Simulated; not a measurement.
For Pr²⁺ in [Xe] 4f3, the spin moment of the 4f shell is fixed at a series of values. Theory: scalar-relativistic Kohn-Sham, PBEsol, spin-polarised, spherical densities, point nucleus (computed with the in-house radial solver). Wanted, and plotted below: the energy and the exchange splitting.

The energy falls with the moment, to −1.38 eV at M = 3 μB, the largest moment run, in line with Hund's first rule (at fractional spins the functional's fractional-spin error adds to the fall). A fit E = −I M²/4 gives an exchange integral I of about 0.62 eV, and the exchange splitting grows nearly in proportion to M, to 1.84 eV (0.61 eV per μB).

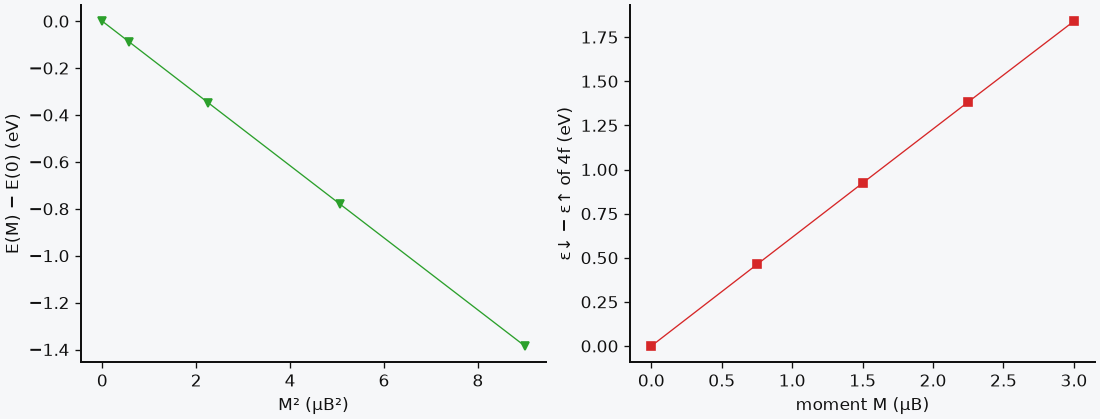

Cost: 5 timed runs behind this needed 0.28 to 0.3 s of wall time each (median 0.29 s), on one thread (processor not recorded).
